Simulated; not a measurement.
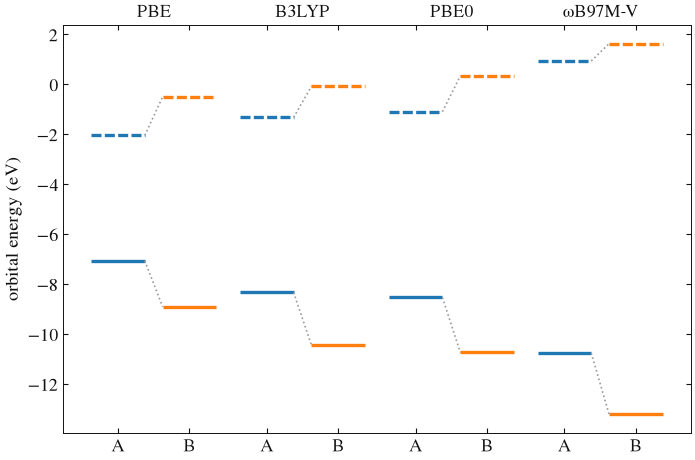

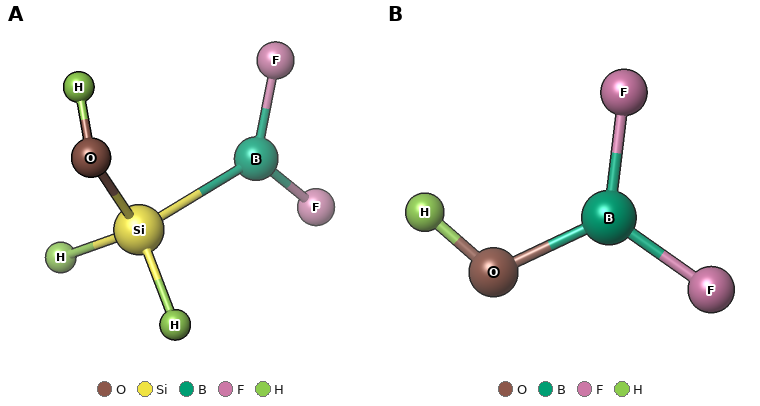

One change: A, BSiH₃OF₂ (SMILES O[SiH2]B(F)F), becomes B, BHOF₂ (SMILES OB(F)F). SiH₃O (bound through Si) on B is replaced by OH. HOMO (solid) and LUMO (dashed) computed in def2-TZVPP at PBE0-D4/def2-TZVP geometries, both minima by their frequencies, gas phase. Empty levels above zero depend strongly on the basis.

What does the change do to HOMO and LUMO?

PBE: the HOMO falls by 1.84 eV, the LUMO rises by 1.55 eV, and the separation goes from 5.02 to 8.41 eV. B3LYP: the HOMO falls by 2.12 eV, the LUMO rises by 1.24 eV, and the separation goes from 7.01 to 10.37 eV. PBE0: the HOMO falls by 2.20 eV, the LUMO rises by 1.43 eV, and the separation goes from 7.44 to 11.07 eV. ωB97M-V: the HOMO falls by 2.46 eV, the LUMO rises by 0.70 eV, and the separation goes from 11.70 to 14.85 eV.

Do the functionals agree on the effect?

They agree on the direction for both levels; the HOMO shift lies between −2.46 and −1.84 eV and the LUMO shift between 0.70 and 1.55 eV, while the separations themselves differ by up to 6.7 eV between functionals.

Known limits of this run: one conformer of each flexible molecule.
